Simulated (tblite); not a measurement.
**Run report: C2H6BFN, geometry relaxation (part 1 of 4)**

System: C2H6BFN, multiplicity 2.
Method: GFN2-xTB geometry optimisation, gas phase (tblite 0.8.0).

It belongs to a series of runs on one base structure; here: H removed from B.

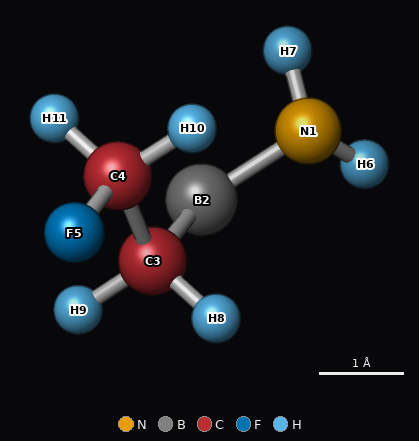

Figure 1. The structure as given in the input (ball-and-stick view, seen at a tilt; atoms are numbered from 1 in the order of the input). Bond lengths as drawn: B–C 1.59 Å, B–N 1.53 Å, C–C 1.54 Å, C–F 1.39 Å, C–H 1.10 to 1.11 Å and H–N 1.03 to 1.05 Å.

**The input**
```
{"job": {"kind": "relax", "xc": "GFN2-xTB", "basis": "xTB"}, "charge": 0, "multiplicity": 2}
N      1.785600     0.732900     0.492800
B      1.141200    -0.269800    -0.461000
C     -0.283500    -0.886000    -0.134500
C     -1.363600     0.212400    -0.119100
F     -2.596600    -0.368300     0.153900
H      2.693000     0.339600     0.784200
H      1.977500     1.595000    -0.073800
H     -0.253200    -1.394500     0.848900
H     -0.536600    -1.629300    -0.922800
H     -1.145900     0.945800     0.691200
H     -1.412500     0.725000    -1.092600
```

The first line tells a small driver script what to run in tblite; the rest is the geometry in Å.

Command:
```bash
OMP_NUM_THREADS=1 python <driver script> task.json out
```

**Log**
```
step      E/eV     max force
  0    -438.55210    2.160
  1    -438.68590    1.081
  2    -438.73317    0.735
  3    -438.74251    0.479
  4    -438.75874    0.453
  5    -438.76800    0.511
  6    -438.79099    0.706
  7    -438.80968    0.792
  8    -438.85165    1.007
  9    -438.88930    1.081
 10    -438.95415    1.193
 11    -439.03415    0.837
 12    -439.07301    0.610
 13    -439.11415    0.541
 14    -439.14500    0.597
 15    -439.23638    1.089
 16    -439.29172    1.178
 17    -439.34508    0.883
 18    -439.30999    2.120
 19    -439.39237    0.500
 20    -439.40887    0.434
 21    -439.44237    0.555
 22    -439.45445    0.404
 23    -439.46814    0.330
 24    -439.48030    0.310
 25    -439.49004    0.506
 26    -439.49574    0.347
 27    -439.50189    0.283
 28    -439.50823    0.169
 29    -439.51124    0.131
 30    -439.51506    0.149
 31    -439.51809    0.193
 32    -439.52129    0.179
 33    -439.52371    0.126
 34    -439.52554    0.122
 35    -439.52720    0.103
 36    -439.52945    0.140
 37    -439.53240    0.143
 38    -439.53545    0.176
 39    -439.53818    0.192
 40    -439.54095    0.170
 41    -439.54410    0.162
 42    -439.54698    0.145
 43    -439.54868    0.107
 44    -439.54943    0.071
 45    -439.54998    0.068
 46    -439.55071    0.062
 47    -439.55144    0.068
 48    -439.55191    0.072
 49    -439.55220    0.066
 50    -439.55246    0.052
 51    -439.55275    0.037
 52    -439.55297    0.036
 53    -439.55311    0.032
 54    -439.55324    0.031
 55    -439.55344    0.043
 56    -439.55377    0.057
 57    -439.55422    0.057
 58    -439.55473    0.065
 59    -439.55530    0.079
 60    -439.55592    0.076
 61    -439.55651    0.067
 62    -439.55683    0.044
 63    -439.55698    0.046
 64    -439.55710    0.047
 65    -439.55727    0.036
 66    -439.55740    0.030
 67    -439.55746    0.019
 68    -439.55748    0.011
 69    -439.55750    0.012
 70    -439.55752    0.013
 71    -439.55753    0.012
 72    -439.55756    0.015
 73    -439.55759    0.019
 74    -439.55766    0.022
 75    -439.55779    0.028
 76    -439.55798    0.037
 77    -439.55821    0.038
 78    -439.55844    0.041
 79    -439.55866    0.040
 80    -439.55887    0.033
 81    -439.55907    0.034
 82    -439.55922    0.029
 83    -439.55927    0.033
 84    -439.55936    0.013
 85    -439.55938    0.008
```

**Trajectory as extended XYZ (Å, eV, eV/Å), 71 of the 86 frames kept, from step=0 to step=85**
```
11
Properties=species:S:1:pos:R:3:forces:R:3 step=0 energy=-438.55210
N     1.7856    0.7329    0.4928    0.0610  -0.6130  -2.0700
B     1.1412   -0.2698   -0.4610    0.4880   1.0000   1.4040
C    -0.2835   -0.8860   -0.1345    0.1880  -0.0470  -0.5590
C    -1.3636    0.2124   -0.1191    0.4210  -0.2900   0.5280
F    -2.5966   -0.3683    0.1539    0.3130   0.4250  -0.2010
H     2.6930    0.3396    0.7842   -0.5480   0.5210  -0.0350
H     1.9775    1.5950   -0.0738   -0.0780  -0.8940   0.9430
H    -0.2532   -1.3945    0.8489   -0.1130   0.2030  -0.4800
H    -0.5366   -1.6293   -0.9228   -0.2190   0.2610   0.6440
H    -1.1459    0.9458    0.6912   -0.2690  -0.3880  -0.4370
H    -1.4125    0.7250   -1.0926   -0.2430  -0.1790   0.2640
11
Properties=species:S:1:pos:R:3:forces:R:3 step=1 energy=-438.68590
N     1.7865    0.7241    0.4632    0.1470  -0.5490  -0.9200
B     1.1481   -0.2556   -0.4409    0.1760   0.2540   0.5850
C    -0.2808   -0.8866   -0.1424    0.2370   0.2030  -0.0780
C    -1.3576    0.2083   -0.1116    0.2970  -0.2390   0.0070
F    -2.5921   -0.3623    0.1510    0.1610   0.2900  -0.1100
H     2.6852    0.3470    0.7837   -0.4150   0.4000  -0.0010
H     1.9763    1.5822   -0.0603    0.0170  -0.2010   0.4450
H    -0.2548   -1.3916    0.8420   -0.0730   0.1520  -0.4260
H    -0.5397   -1.6255   -0.9136   -0.2170   0.0770   0.3310
H    -1.1497    0.9402    0.6849   -0.1510  -0.1930  -0.1600
H    -1.4159    0.7224   -1.0888   -0.1790  -0.1940   0.3270
11
Properties=species:S:1:pos:R:3:forces:R:3 step=2 energy=-438.73317
N     1.7904    0.7085    0.4348    0.1310   0.1230   0.0520
B     1.1537   -0.2468   -0.4227   -0.1180  -0.6290  -0.3620
C    -0.2742   -0.8814   -0.1456    0.0980   0.1710  -0.0040
C    -1.3489    0.2014   -0.1103    0.1100  -0.0450  -0.0570
F    -2.5873   -0.3538    0.1477    0.0120   0.1060  -0.0390
H     2.6732    0.3586    0.7835    0.0410   0.1290   0.1580
H     1.9766    1.5751   -0.0467    0.0250   0.2370   0.1340
H    -0.2570   -1.3872    0.8299   -0.0160   0.0530  -0.1740
H    -0.5458   -1.6230   -0.9036   -0.1390   0.0250   0.1500
H    -1.1542    0.9343    0.6798   -0.0450  -0.0620   0.0040
H    -1.4211    0.7169   -1.0797   -0.0990  -0.1060   0.1370
11
Properties=species:S:1:pos:R:3:forces:R:3 step=4 energy=-438.75874
N     1.7943    0.7048    0.4208   -0.0260  -0.0870  -0.1980
B     1.1568   -0.2771   -0.4330    0.4330  -0.1280   0.0380
C    -0.2684   -0.8726   -0.1501   -0.1210  -0.0920  -0.1000
C    -1.3409    0.1979   -0.1106   -0.1290   0.1170   0.0490
F    -2.5847   -0.3448    0.1441   -0.0510  -0.0570   0.0230
H     2.6734    0.3707    0.7945    0.0200   0.0770   0.0810
H     1.9779    1.5883   -0.0329   -0.0800   0.1060   0.1030
H    -0.2581   -1.3824    0.8161    0.0700   0.0040   0.0680
H    -0.5575   -1.6202   -0.8901   -0.1430  -0.0570  -0.0330
H    -1.1583    0.9285    0.6785    0.0480   0.0550   0.1040
H    -1.4292    0.7094   -1.0702   -0.0200   0.0620  -0.1340
11
Properties=species:S:1:pos:R:3:forces:R:3 step=5 energy=-438.76800
N     1.7963    0.7017    0.4104    0.0060  -0.1130  -0.2310
B     1.1659   -0.2937   -0.4370    0.4720  -0.0500   0.1890
C    -0.2677   -0.8698   -0.1539   -0.1140  -0.1050  -0.1090
C    -1.3393    0.1982   -0.1100   -0.1730   0.1460   0.0410
F    -2.5844   -0.3415    0.1428   -0.0790  -0.1090   0.0540
H     2.6734    0.3781    0.8009   -0.0110   0.0650   0.0300
H     1.9770    1.5960   -0.0242   -0.1440   0.0460   0.0910
H    -0.2573   -1.3800    0.8107    0.1050  -0.0010   0.1250
H    -0.5657   -1.6200   -0.8843   -0.1440  -0.0950  -0.1220
H    -1.1594    0.9267    0.6797    0.0730   0.0940   0.1260
H    -1.4334    0.7069   -1.0680    0.0080   0.1230  -0.1950
11
Properties=species:S:1:pos:R:3:forces:R:3 step=6 energy=-438.79099
N     1.8049    0.6910    0.3751    0.1980  -0.1490  -0.3030
B     1.2015   -0.3464   -0.4441    0.3010   0.1290   0.6260
C    -0.2666   -0.8625   -0.1672   -0.0190  -0.1430  -0.1320
C    -1.3380    0.2021   -0.1081   -0.1950   0.1770  -0.0210
F    -2.5856   -0.3343    0.1406   -0.0970  -0.1990   0.1260
H     2.6720    0.4017    0.8201   -0.0900   0.0260  -0.1220
H     1.9700    1.6192    0.0040   -0.3520  -0.1490   0.0660
H    -0.2524   -1.3726    0.7971    0.1810   0.0180   0.1830
H    -0.5937   -1.6221   -0.8709   -0.1010  -0.1190  -0.2820
H    -1.1610    0.9238    0.6862    0.1040   0.1530   0.1180
H    -1.4457    0.7027   -1.0656    0.0700   0.2570  -0.2580
11
Properties=species:S:1:pos:R:3:forces:R:3 step=7 energy=-438.80968
N     1.8140    0.6831    0.3500    0.2980  -0.1380  -0.2810
B     1.2262   -0.3771   -0.4398    0.0410   0.1480   0.7770
C    -0.2659   -0.8600   -0.1769    0.0190  -0.1260  -0.1030
C    -1.3397    0.2068   -0.1077   -0.1250   0.1290  -0.0710
F    -2.5876   -0.3327    0.1410   -0.0450  -0.1930   0.1390
H     2.6695    0.4166    0.8298   -0.0460  -0.0170  -0.1720
H     1.9604    1.6307    0.0221   -0.4680  -0.1960   0.0320
H    -0.2469   -1.3678    0.7911    0.1890   0.0450   0.1370
H    -0.6120   -1.6249   -0.8668   -0.0350  -0.0780  -0.3070
H    -1.1605    0.9242    0.6918    0.0900   0.1360   0.0550
H    -1.4522    0.7037   -1.0676    0.0830   0.2890  -0.2050
11
Properties=species:S:1:pos:R:3:forces:R:3 step=8 energy=-438.85165
N     1.8405    0.6651    0.2950    0.5200   0.0290  -0.1130
B     1.2747   -0.4321   -0.4116   -0.6440   0.0530   0.7720
C    -0.2651   -0.8591   -0.1978    0.0480  -0.0580   0.0510
C    -1.3467    0.2194   -0.1090    0.1190  -0.0510  -0.1630
F    -2.5924   -0.3350    0.1457    0.1520  -0.0700   0.1030
H     2.6635    0.4444    0.8436    0.1390  -0.0930  -0.2070
H     1.9290    1.6474    0.0577   -0.6680  -0.2570  -0.0370
H    -0.2312   -1.3575    0.7836    0.1040   0.0980  -0.0570
H    -0.6477   -1.6324   -0.8673    0.1530   0.0820  -0.2260
H    -1.1569    0.9288    0.7042    0.0110   0.0160  -0.1640
H    -1.4623    0.7136   -1.0769    0.0660   0.2510   0.0420
11
Properties=species:S:1:pos:R:3:forces:R:3 step=10 energy=-438.95415
N     1.8991    0.6428    0.2238    0.4860   0.3790   0.1860
B     1.2952   -0.4768   -0.3161   -1.0870  -0.4800   0.1100
C    -0.2675   -0.8663   -0.2178   -0.0190   0.1830   0.2100
C    -1.3542    0.2340   -0.1195    0.3670  -0.2320  -0.1110
F    -2.5897   -0.3480    0.1600    0.3710   0.2150  -0.0750
H     2.6702    0.4648    0.8416    0.5360  -0.0110  -0.1240
H     1.8443    1.6467    0.0901   -0.6670  -0.1570  -0.0330
H    -0.2054   -1.3424    0.7809   -0.2680   0.0160  -0.2500
H    -0.6728   -1.6384   -0.8924    0.4060   0.3060   0.0930
H    -1.1489    0.9392    0.7087   -0.0960  -0.1920  -0.4280
H    -1.4648    0.7472   -1.0923   -0.0290  -0.0270   0.4210
11
Properties=species:S:1:pos:R:3:forces:R:3 step=11 energy=-439.03415
N     1.9481    0.6372    0.1921   -0.3540   0.0260  -0.1020
B     1.2569   -0.4838   -0.2244   -0.1770  -0.4320  -0.2640
C    -0.2722   -0.8720   -0.2185   -0.1630   0.3780   0.1140
C    -1.3507    0.2355   -0.1314    0.2740  -0.1550   0.0240
F    -2.5751   -0.3575    0.1711    0.2780   0.3320  -0.2040
H     2.6955    0.4623    0.8238    0.8120   0.1940   0.0560
H     1.7615    1.6281    0.0937   -0.3450  -0.0080   0.1100
H    -0.1955   -1.3350    0.7815   -0.6050  -0.1750  -0.1570
H    -0.6603   -1.6331   -0.9204    0.4420   0.3310   0.3130
H    -1.1443    0.9438    0.6942   -0.0700  -0.2110  -0.3610
H    -1.4583    0.7772   -1.0946   -0.0930  -0.2780   0.4700
11
Properties=species:S:1:pos:R:3:forces:R:3 step=12 energy=-439.07301
N     1.9477    0.6357    0.1858   -0.0570  -0.1890   0.2000
B     1.2475   -0.4885   -0.2191    0.1730  -0.2280  -0.2110
C    -0.2729   -0.8656   -0.2165   -0.1540   0.1820   0.0760
C    -1.3435    0.2311   -0.1323    0.0940  -0.0150   0.0400
F    -2.5684   -0.3513    0.1682    0.1140   0.1920  -0.1500
H     2.7077    0.4658    0.8228    0.4020   0.2620  -0.2860
H     1.7506    1.6247    0.0966   -0.3330   0.0150   0.1020
H    -0.2044   -1.3361    0.7763   -0.5750  -0.2020  -0.0180
H    -0.6527   -1.6266   -0.9157    0.3660   0.2370   0.1860
H    -1.1463    0.9394    0.6858    0.0220  -0.0710  -0.1700
H    -1.4600    0.7740   -1.0850   -0.0540  -0.1820   0.2310
11
Properties=species:S:1:pos:R:3:forces:R:3 step=13 energy=-439.11415
N     1.9486    0.6286    0.1874   -0.0940  -0.0850   0.2090
B     1.2387   -0.4946   -0.2156    0.5340  -0.0200  -0.0680
C    -0.2768   -0.8557   -0.2117    0.0940  -0.0750   0.1580
C    -1.3335    0.2259   -0.1326   -0.1580   0.1510   0.0400
F    -2.5585   -0.3410    0.1620   -0.1790  -0.0260  -0.0390
H     2.7286    0.4748    0.8111    0.2130   0.2550  -0.4210
H     1.7299    1.6199    0.1006   -0.2420  -0.2040   0.1430
H    -0.2280   -1.3422    0.7710   -0.4930  -0.1920   0.1150
H    -0.6339   -1.6137   -0.9077    0.1710   0.0070  -0.1100
H    -1.1475    0.9335    0.6725    0.1520   0.1750   0.1610
H    -1.4621    0.7673   -1.0698   -0.0010   0.0140  -0.1870
11
Properties=species:S:1:pos:R:3:forces:R:3 step=15 energy=-439.23638
N     1.9517    0.6092    0.2039    0.1650   0.0280   0.3220
B     1.2572   -0.5288   -0.1797    0.5000   0.1940   0.3020
C    -0.2779   -0.8409   -0.1795    0.4680  -0.5350   0.1300
C    -1.3258    0.2326   -0.1344   -0.1250   0.1870   0.0790
F    -2.5491   -0.3239    0.1481   -0.4200  -0.1550   0.1220
H     2.8335    0.5234    0.7305   -0.6320   0.3730  -0.8040
H     1.6090    1.5768    0.1268    0.2010  -0.4920   0.2940
H    -0.3410   -1.3789    0.7753   -0.2030  -0.0500   0.0910
H    -0.5590   -1.5789   -0.9184   -0.1460  -0.1480  -0.3650
H    -1.1299    0.9436    0.6525    0.1100   0.3860   0.4870
H    -1.4633    0.7683   -1.0581    0.0830   0.2110  -0.6580
11
Properties=species:S:1:pos:R:3:forces:R:3 step=16 energy=-439.29172
N     1.9562    0.6013    0.2109    0.1270   0.1620   0.2670
B     1.2777   -0.5482   -0.1562    0.2050   0.1880   0.3780
C    -0.2727   -0.8430   -0.1649    0.3870  -0.4870   0.0850
C    -1.3257    0.2402   -0.1343    0.0380   0.1090   0.0340
F    -2.5518   -0.3195    0.1447   -0.2550  -0.0570   0.1200
H     2.8727    0.5524    0.6849   -0.8050   0.3760  -0.7740
H     1.5548    1.5524    0.1456    0.4170  -0.5960   0.3200
H    -0.3924   -1.3952    0.7788   -0.0650  -0.0020  -0.0070
H    -0.5307   -1.5665   -0.9301   -0.1770  -0.0960  -0.2990
H    -1.1198    0.9551    0.6526    0.0020   0.2810   0.3800
H    -1.4629    0.7737   -1.0647    0.1270   0.1250  -0.5040
11
Properties=species:S:1:pos:R:3:forces:R:3 step=17 energy=-439.34508
N     1.9452    0.6021    0.2414    0.5280  -0.4340   0.1000
B     1.2991   -0.5492   -0.1419   -0.2790  -0.2740   0.4620
C    -0.2608   -0.8550   -0.1419   -0.0290  -0.2050  -0.1540
C    -1.3251    0.2482   -0.1316    0.2040   0.0060  -0.0360
F    -2.5613   -0.3151    0.1412    0.1070   0.1310   0.0710
H     2.8977    0.5834    0.6194   -0.6170   0.3560  -0.5210
H     1.5267    1.5123    0.1621    0.0490   0.4170   0.2940
H    -0.4536   -1.4172    0.7858    0.1750   0.0290  -0.1390
H    -0.4959   -1.5549   -0.9468   -0.1690   0.0240  -0.0670
H    -1.1100    0.9723    0.6603   -0.1570   0.0190   0.0790
H    -1.4567    0.7757   -1.0809    0.1860  -0.0680  -0.0900
11
Properties=species:S:1:pos:R:3:forces:R:3 step=18 energy=-439.30999
N     1.9929    0.5771    0.1962   -1.9760   0.7620  -0.0860
B     1.3399   -0.6139   -0.0470   -0.5200   0.2330   0.0500
C    -0.2483   -0.8703   -0.1422   -0.1650   0.2330  -0.0010
C    -1.3200    0.2651   -0.1363    0.3770  -0.1140  -0.0900
F    -2.5627   -0.3102    0.1469    0.5360   0.3540  -0.0590
H     2.9177    0.6495    0.5533    0.4660   0.2860  -0.0440
H     1.4305    1.4824    0.2246    1.1420  -1.1540   0.0780
H    -0.4929   -1.4224    0.7763    0.1150  -0.1230  -0.1320
H    -0.4946   -1.5447   -0.9724    0.0360   0.1200   0.1290
H    -1.1001    0.9925    0.6705   -0.2490  -0.2580  -0.2830
H    -1.4571    0.7975   -1.1028    0.2390  -0.3380   0.4370
11
Properties=species:S:1:pos:R:3:forces:R:3 step=19 energy=-439.39237
N     1.9597    0.5902    0.2228   -0.3970   0.1120  -0.0360
B     1.3116   -0.5754   -0.0973   -0.3730  -0.2410   0.2290
C    -0.2543   -0.8635   -0.1436   -0.1370   0.0620  -0.0800
C    -1.3181    0.2541   -0.1336    0.1950  -0.0210  -0.0510
F    -2.5590   -0.3092    0.1439    0.2570   0.1770   0.0130
H     2.8968    0.6177    0.5846    0.1080   0.2240  -0.2230
H     1.4980    1.4974    0.1932    0.2130  -0.0110   0.2040
H    -0.4673   -1.4192    0.7784    0.1190  -0.0930  -0.0490
H    -0.4988   -1.5504   -0.9568   -0.0730   0.0240  -0.0420
H    -1.1095    0.9798    0.6653   -0.1340  -0.0820  -0.0710
H    -1.4537    0.7813   -1.0897    0.2220  -0.1530   0.1050
11
Properties=species:S:1:pos:R:3:forces:R:3 step=21 energy=-439.44237
N     1.9446    0.5811    0.2237    0.3120  -0.3570   0.1530
B     1.2991   -0.6068   -0.0276    0.0970   0.0480   0.0940
C    -0.2547   -0.8695   -0.1329   -0.1780  -0.1140   0.0550
C    -1.2937    0.2578   -0.1371   -0.0300   0.0310   0.0660
F    -2.5383   -0.2851    0.1422   -0.0080   0.0090   0.0120
H     2.9215    0.6792    0.4943   -0.4210  -0.0450  -0.2870
H     1.4603    1.4590    0.2410   -0.1470   0.5290   0.0840
H    -0.5141   -1.4419    0.7678    0.0960  -0.1190  -0.0730
H    -0.4753   -1.5316   -0.9733   -0.0700   0.0060  -0.0190
H    -1.1128    0.9862    0.6593    0.0780   0.0400   0.0190
H    -1.4312    0.7744   -1.0904    0.2720  -0.0270  -0.1050
11
Properties=species:S:1:pos:R:3:forces:R:3 step=22 energy=-439.45445
N     1.9417    0.5750    0.2238    0.1730  -0.0910   0.1590
B     1.2980   -0.6163   -0.0028    0.0860   0.0130  -0.0100
C    -0.2563   -0.8742   -0.1295   -0.1070  -0.0770   0.0480
C    -1.2868    0.2601   -0.1372   -0.0610   0.0160   0.0650
F    -2.5326   -0.2780    0.1427   -0.0640  -0.0050  -0.0090
H     2.9212    0.6986    0.4624   -0.3090  -0.1290  -0.2180
H     1.4492    1.4526    0.2590   -0.1200   0.3840   0.0410
H    -0.5247   -1.4503    0.7635    0.0480  -0.1580  -0.0350
H    -0.4720   -1.5270   -0.9800   -0.0440   0.0220   0.0260
H    -1.1128    0.9896    0.6594    0.1300   0.0500   0.0100
H    -1.4195    0.7726   -1.0941    0.2670  -0.0250  -0.0770
11
Properties=species:S:1:pos:R:3:forces:R:3 step=23 energy=-439.46814
N     1.9336    0.5714    0.2328   -0.0410   0.0540   0.0840
B     1.2963   -0.6240    0.0176    0.0220   0.0130  -0.0790
C    -0.2602   -0.8815   -0.1245    0.0080  -0.0070   0.0500
C    -1.2806    0.2628   -0.1355   -0.0450  -0.0340   0.0410
F    -2.5284   -0.2699    0.1429   -0.1020   0.0160  -0.0410
H     2.9142    0.7154    0.4229   -0.0290  -0.1820  -0.1040
H     1.4440    1.4530    0.2773   -0.1670   0.2840   0.0130
H    -0.5347   -1.4645    0.7598    0.0000  -0.1760  -0.0110
H    -0.4692   -1.5223   -0.9866   -0.0320   0.0280   0.0650
H    -1.1106    0.9944    0.6608    0.1590   0.0350  -0.0240
H    -1.3990    0.7678   -1.1003    0.2280  -0.0300   0.0070
11
Properties=species:S:1:pos:R:3:forces:R:3 step=24 energy=-439.48030
N     1.9211    0.5690    0.2514    0.0430   0.3070   0.0090
B     1.2930   -0.6289    0.0360   -0.0410  -0.0270  -0.0890
C    -0.2645   -0.8895   -0.1142    0.0700  -0.0210   0.0420
C    -1.2745    0.2648   -0.1326   -0.0010  -0.0770   0.0210
F    -2.5258   -0.2602    0.1411   -0.1180   0.0620  -0.0740
H     2.9125    0.7299    0.3723   -0.1200  -0.2280  -0.0390
H     1.4317    1.4563    0.2953   -0.1170   0.1050   0.0190
H    -0.5533   -1.4867    0.7574    0.0050  -0.1250  -0.0610
H    -0.4595   -1.5145   -0.9935   -0.0390   0.0390   0.1320
H    -1.1041    1.0011    0.6604    0.1530   0.0050  -0.0480
H    -1.3712    0.7614   -1.1064    0.1650  -0.0400   0.0880
11
Properties=species:S:1:pos:R:3:forces:R:3 step=25 energy=-439.49004
N     1.9080    0.5754    0.2707   -0.4040   0.2590  -0.1590
B     1.2835   -0.6229    0.0345   -0.0030   0.0560  -0.0310
C    -0.2706   -0.8963   -0.1083    0.1600   0.0170   0.0140
C    -1.2721    0.2625   -0.1283    0.0510  -0.0790   0.0050
F    -2.5273   -0.2536    0.1389   -0.1210   0.1100  -0.1020
H     2.8945    0.7212    0.3457    0.3730  -0.1360   0.0560
H     1.4387    1.4777    0.3004   -0.1330  -0.0410   0.0470
H    -0.5501   -1.5052    0.7550   -0.0500  -0.1150   0.0030
H    -0.4615   -1.5121   -0.9923   -0.0590  -0.0080   0.0810
H    -1.0966    1.0035    0.6597    0.1240  -0.0270  -0.0430
H    -1.3411    0.7526   -1.1088    0.0620  -0.0350   0.1270
```

Run time: the GFN2-xTB geometry optimisation behind this (11 atoms in its input) took 0.23 s of wall time on one thread of Arm Neoverse V2, with a peak memory of 0.18 GiB. The host was shared, so the time is rough.
